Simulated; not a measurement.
## Electronic structure of FH$_{2}$NSi in real space

Input

```
crystal:
  periodic: [false, false, false]
  atoms:
    - { symbol: "N", position_ang: [-0.65213, -1.04178, 0.13387] }
    - { symbol: Si, position_ang: [0.34316, 0.2128, 0.0785] }
    - { symbol: F, position_ang: [0.23867, 1.66602, -0.61643] }
    - { symbol: H, position_ang: [-1.5626, -1.09888, -0.29657] }
    - { symbol: H, position_ang: [1.63289, 0.26185, 0.70063] }
basis:
  gaussian: { orbitals: cc-pVDZ }
hamiltonian:
  xc: b3lyp
  dispersion: d4
relax:
  f_tol: 0.02
  max_steps: 50
output:
  orbitals: {}
```

Run with:

```sh
dft run input.yaml --threads 1 --pin off --max-ram 2048MiB --backend cpu --events-out ev --progress --plain --runs-dir out
```

The fields are those of the run's last geometry, not of the input's.

Level of theory: RKS B3LYP-D4/cc-pVDZ.

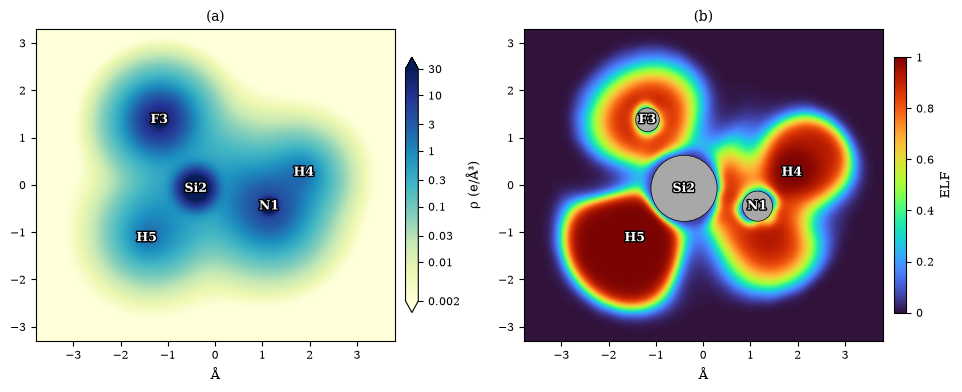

Figure 1. (a) electron density; (b) ELF on the molecular plane. Grey discs cover the atomic cores in the ELF map.

Q: Read the bonding off the picture.

A: Atoms in the plane: N, Si, F and H. Si–N (1.60 Å): ρ at the midpoint is about 1.3 e/Å³; the ELF peaks at about 0.85 between the atoms, as expected for a polar covalent bond. Si–F (1.64 Å): ρ is about 0.9 e/Å³ halfway; the ELF peaks at about 0.85 in the valence shell of F, 0.6 Å from its nucleus, and is about 0.40 at the midpoint. N–H (1.02 Å): ρ is about 2.7 e/Å³ halfway; the ELF climbs to about 1 towards the hydrogen, as it does in any bond to H; an ordinary covalent bond to hydrogen. Si–H (1.47 Å): ρ is about 0.78 e/Å³ halfway; the ELF climbs to about 1 towards the hydrogen. The ELF also peaks beside N1 and F3, away from the bonds: lone-pair regions.

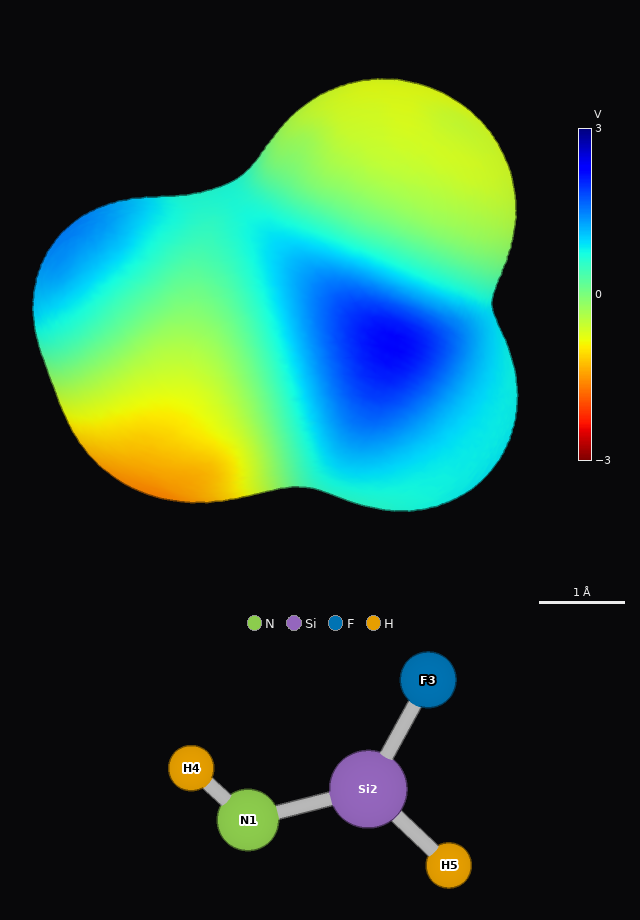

Figure 2. The molecular electrostatic potential painted on the density surface at 0.002 e/bohr³, seen at a tilt; the colour scale runs from red (negative) to blue (positive). The bare structure is drawn below in the same view.

Q: Where is the surface potential most negative and most positive?

A: The most negative region (about −1.7 V, or −39 kcal/mol for a unit charge) lies over N1, the most positive (about +2.2 V, or +51 kcal/mol for a unit charge) over Si2. N1 is a likely acceptor of a hydrogen bond.

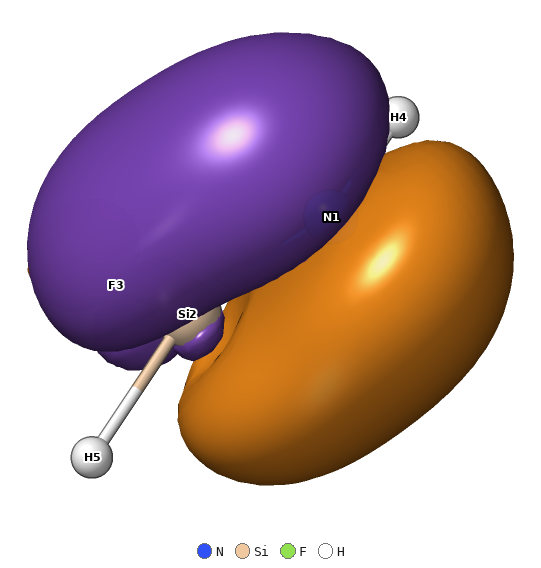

Figure 3. The HOMO at ±0.1 Å⁻³ᐟ² (orange and purple are the two phases), seen at an oblique angle.

Q: Where does this orbital lie, and at what energy?

A: By Hirshfeld shares it lies mainly on N1 (about 60 %) and Si2 (about 30 %); it changes sign across the molecular plane (π type); π-bonding across N1–Si2. Its energy is −7.50 eV.

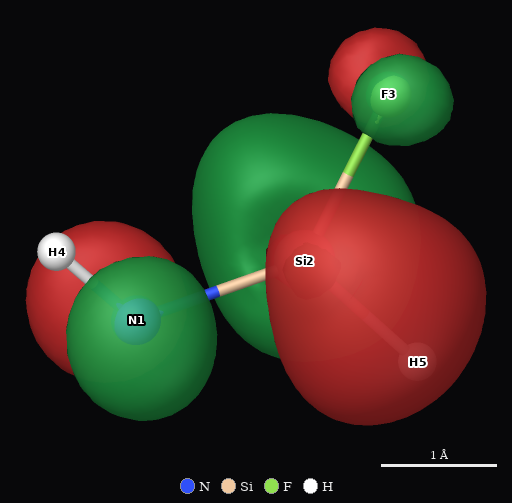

Figure 4. The LUMO at ±0.15 Å⁻³ᐟ² (green and red are the two phases), seen at a tilt.

Q: Where does this orbital lie, and at what energy?

A: It lies mainly on Si2 (about 60 %), N1 (about 25 %) and F3 (about 5 %); it changes sign across the molecular plane (π type); π-antibonding (a node) across N1–Si2. Its energy is −1.12 eV.

The B3LYP-D4/cc-pVDZ relaxation behind this (5 atoms in its input) needed 9.1 s on one thread of Arm Neoverse V2, with a peak memory of 0.12 GiB. The host was shared with other jobs. The program was a development build.
